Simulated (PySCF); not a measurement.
## CH7NOSi2: geometry relaxation

System: CH7NOSi2.
Method: PBE0-D3(BJ)/def2-SVP geometry optimisation, gas phase (PySCF 2.14.0).

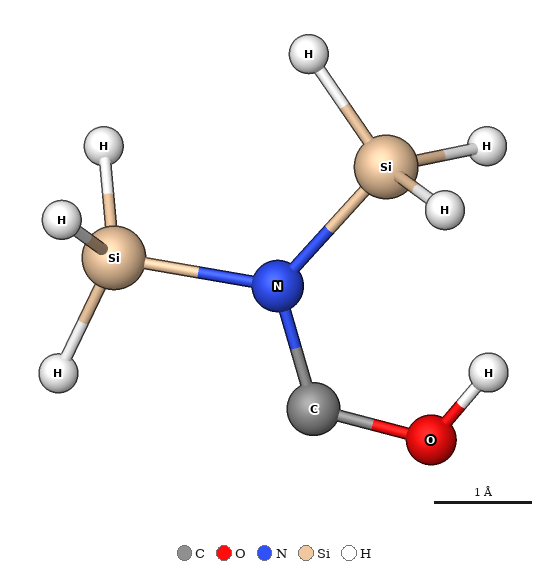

The structure as given in the input (ball-and-stick view, seen at a tilt).

**Input file**
```
{"job": {"xc": "PBE0", "basis": "def2-SVP", "d3": "d3bj", "grid": 2, "kind": "geom", "shake": 0.01}, "charge": 0, "multiplicity": 1}
C      0.862713     1.240329     0.672520
O      1.517483     0.851354     1.689229
N      0.083453     0.340516     0.012541
Si    -0.738413     1.003567    -1.368002
Si    -0.018183    -1.376485     0.456431
H      1.442717    -0.096970     1.909312
H     -2.181836     0.698715    -1.159305
H     -0.282820     0.290619    -2.557192
H     -0.479987     2.427210    -1.371598
H      1.312524    -1.983924     0.392638
H     -0.558417    -1.471844     1.838338
H     -0.920744    -1.950673    -0.497911
```

The first line tells a small driver script what to run in PySCF; the rest is the geometry in Å.

Launch command:
```bash
OMP_NUM_THREADS=1 python <driver script> task.json out
```

**What the program printed**
```
step   0  E = -750.48019731  max force = 0.036141
step   1  E = -750.48765130  max force = 0.005972
step   2  E = -750.48779335  max force = 0.003338
step   3  E = -750.48786958  max force = 0.001091
step   4  E = -750.48787659  max force = 0.000359
optimisation converged
```

**Trajectory as extended XYZ (Å, eV, eV/Å), 5 frames, from step=0 to step=4**
```
12
Properties=species:S:1:pos:R:3:forces:R:3 step=0 energy=-20421.60635
C     0.8627    1.2403    0.6725   -1.0858   1.5824  -1.8584
O     1.5175    0.8514    1.6892    0.8529  -0.5399   1.1911
N     0.0834    0.3405    0.0125    1.2482  -0.2034   1.3534
Si   -0.7384    1.0036   -1.3680   -0.8162  -0.0042   0.0186
Si   -0.0182   -1.3765    0.4564   -0.0386   0.3003   0.6410
H     1.4427   -0.0970    1.9093   -0.0458  -0.5694   0.2289
H    -2.1818    0.6987   -1.1593   -0.1676   0.0279  -0.1571
H    -0.2828    0.2906   -2.5572    0.1880  -0.2192  -0.6374
H    -0.4800    2.4272   -1.3716    0.0714   0.7032  -0.2283
H     1.3125   -1.9839    0.3926    0.4706  -0.3382   0.0170
H    -0.5584   -1.4718    1.8383   -0.0109  -0.1809   0.1353
H    -0.9207   -1.9507   -0.4979   -0.6663  -0.5586  -0.7042
12
Properties=species:S:1:pos:R:3:forces:R:3 step=1 energy=-20421.80918
C     0.8923    1.3016    0.6589    0.2203   0.0235   0.3071
O     1.5652    0.8719    1.7034   -0.0130   0.1334  -0.1139
N     0.1482    0.3569    0.0478   -0.2158  -0.1631  -0.1199
Si   -0.7469    1.0083   -1.3556    0.0005   0.0457  -0.2080
Si   -0.0114   -1.3900    0.4842    0.1419  -0.0355   0.1106
H     1.4514   -0.0835    1.9047    0.0081  -0.0209   0.0334
H    -2.1989    0.6951   -1.1893    0.0181  -0.0179   0.0408
H    -0.2688    0.3146   -2.5922   -0.0153  -0.0268   0.0409
H    -0.5217    2.4686   -1.4704   -0.0233  -0.0128   0.0405
H     1.3180   -2.0723    0.4311   -0.0232   0.0191  -0.0287
H    -0.5531   -1.5632    1.8662   -0.0363   0.0338  -0.0312
H    -0.9318   -1.9823   -0.5151   -0.0621   0.0215  -0.0717
12
Properties=species:S:1:pos:R:3:forces:R:3 step=2 energy=-20421.81305
C     0.8999    1.3014    0.6765    0.0612   0.1295  -0.0105
O     1.5870    0.8824    1.7144   -0.1583  -0.0230  -0.1716
N     0.1491    0.3619    0.0519    0.0809  -0.0459   0.1692
Si   -0.7474    0.9993   -1.3599    0.0134   0.0103  -0.0345
Si   -0.0164   -1.3858    0.4764    0.0445  -0.0166   0.0254
H     1.4823   -0.0714    1.9302   -0.0047  -0.0529   0.0045
H    -2.1929    0.6685   -1.1763    0.0004  -0.0014   0.0061
H    -0.2675    0.2926   -2.5866   -0.0017  -0.0093   0.0175
H    -0.5402    2.4610   -1.4780   -0.0010   0.0061   0.0231
H     1.3070   -2.0761    0.4204   -0.0082  -0.0026  -0.0106
H    -0.5794   -1.5602    1.8484   -0.0174   0.0069  -0.0100
H    -0.9390   -1.9483   -0.5438   -0.0092  -0.0015  -0.0086
12
Properties=species:S:1:pos:R:3:forces:R:3 step=3 energy=-20421.81512
C     0.9007    1.3085    0.6739    0.0014  -0.0561  -0.0111
O     1.5814    0.8771    1.7079   -0.0009   0.0350   0.0037
N     0.1513    0.3642    0.0545    0.0224   0.0349   0.0271
Si   -0.7453    0.9982   -1.3593   -0.0059  -0.0208   0.0095
Si   -0.0121   -1.3833    0.4800   -0.0126   0.0084  -0.0230
H     1.4716   -0.0789    1.9154   -0.0014   0.0006  -0.0071
H    -2.1888    0.6624   -1.1696   -0.0088   0.0059  -0.0118
H    -0.2643    0.2870   -2.5820   -0.0001   0.0012  -0.0041
H    -0.5423    2.4606   -1.4734    0.0006   0.0055   0.0058
H     1.3094   -2.0758    0.4234    0.0005  -0.0072  -0.0012
H    -0.5836   -1.5547    1.8483   -0.0066  -0.0054   0.0006
H    -0.9353   -1.9397   -0.5453    0.0114  -0.0020   0.0118
12
Properties=species:S:1:pos:R:3:forces:R:3 step=4 energy=-20421.81531
C     0.9009    1.3081    0.6692    0.0033  -0.0185   0.0061
O     1.5812    0.8852    1.7065    0.0028   0.0069  -0.0076
N     0.1516    0.3612    0.0548    0.0096   0.0148   0.0150
Si   -0.7452    0.9974   -1.3580   -0.0048  -0.0037  -0.0076
Si   -0.0127   -1.3864    0.4799   -0.0005   0.0074  -0.0003
H     1.4743   -0.0704    1.9176   -0.0043  -0.0021  -0.0006
H    -2.1904    0.6652   -1.1727   -0.0004  -0.0002  -0.0024
H    -0.2644    0.2890   -2.5825   -0.0003  -0.0008  -0.0017
H    -0.5394    2.4601   -1.4675   -0.0042  -0.0010   0.0007
H     1.3077   -2.0813    0.4235    0.0001   0.0001   0.0000
H    -0.5859   -1.5592    1.8477   -0.0038  -0.0022  -0.0014
H    -0.9351   -1.9434   -0.5448    0.0024  -0.0009   0.0000
```

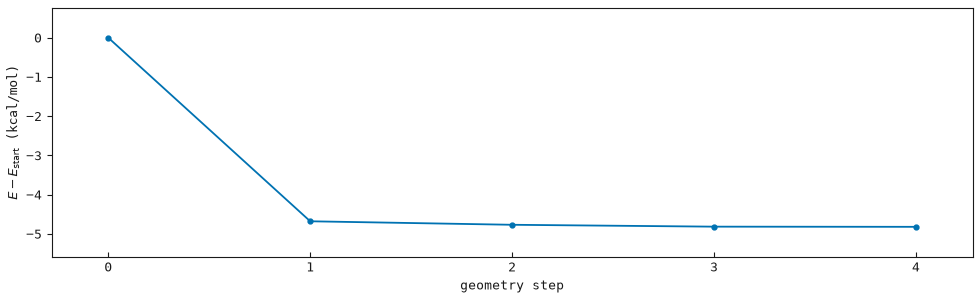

Progress of the relaxation, step by step (steps are counted from 0).

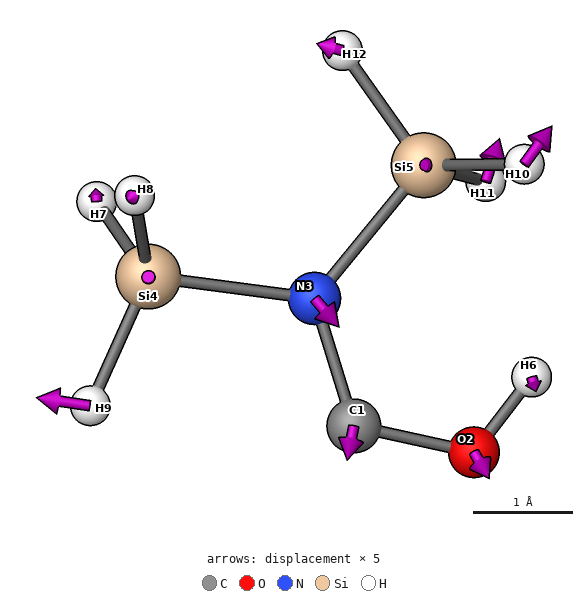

The starting structure with the displacements as pink arrows, magnified 5 times (ball-and-stick view, seen at a tilt). The two geometries are laid on each other by the best rigid fit. After 4 geometry steps the energy has fallen by 4.82 kcal/mol. Largest force component: 1.9 eV/Å at the start, 0.018 eV/Å at the end. H9 moves most after the best rigid fit: 0.11 Å. By element the largest moves are H 0.11 Å, N 0.08 Å, C 0.07 Å, O 0.07 Å, Si 0.02 Å. Distances before and after: Si5–H12 1.434 → 1.487 Å, N3–Si4 1.738 → 1.790 Å, C1–O2 1.270 → 1.311 Å, Si4–H8 1.459 → 1.494 Å. Among the angles that change: C1–N3–Si5 123.4° → 128.3°, O2–C1–N3 118.7° → 114.9°, Si4–N3–Si5 122.7° → 118.9°. (Atoms are counted from 1 in the order of the input.)

**Key numbers**

- outcome: converged
- total energy: −750.487877 hartree
- dipole moment: 3.32 D
- point group: C1
- hardware: 1 CPU thread, shared host
- wall time: 37 s
- peak memory: 0.59 GiB

Hardware used: one thread of Arm Neoverse V1. The machine was shared with other jobs.
